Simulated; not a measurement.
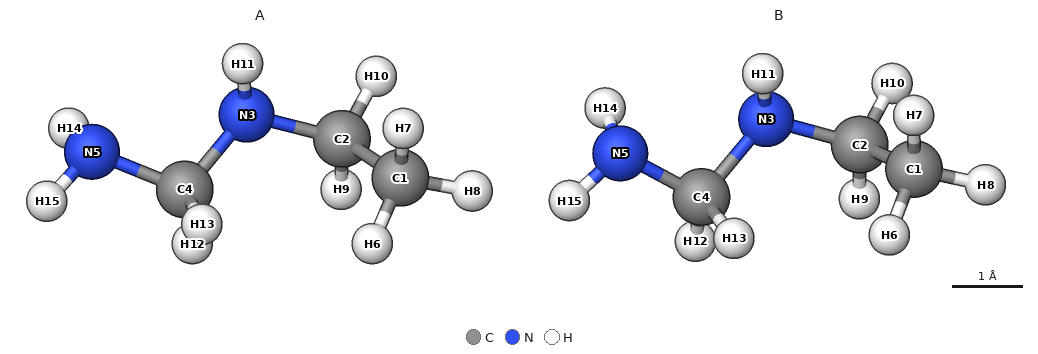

Two geometries of C$_{3}$H$_{10}$N$_{2}$, drawn at one scale. One is the start of a relaxation, the other its converged end. The picture is a ball-and-stick view, seen from a free direction.

Theory: RKS B3LYP/def2-SVP. Set-up: no spin polarisation; force threshold 0.015 eV/Å; at most 40 steps.

### Which one is relaxed?

Structure A is the relaxed one. The run was meant to prepare an end point of a later path (torsion) calculation, from a guessed geometry; whether the relaxed structure still is that end point isn't judged here. Over 7 geometry steps the energy falls by 66.4 kJ/mol. The largest force component goes from 5.1 to 0.013 eV/Å. The atom that moves furthest after the best rigid fit is H14 (0.48 Å). By element the largest moves are H 0.48 Å, N 0.18 Å, C 0.15 Å. Some distances before and after: C1–C2 1.456 → 1.536 Å, C4–H13 1.191 → 1.114 Å, C4–N5 1.378 → 1.451 Å, C4–H12 1.050 → 1.114 Å. Among the angles between lasting bonds that change: N3–C4–H13 106.0° → 114.6°, N3–C4–H12 111.4° → 106.6°, N3–C4–N5 103.8° → 108.3°.

Time and hardware: the B3LYP/def2-SVP relaxation behind this (15 atoms in its input) needed 28 s of wall time on 2 threads of Arm Neoverse V2, with a peak memory of 0.28 GiB. The host was shared with other jobs. The program was a development build.
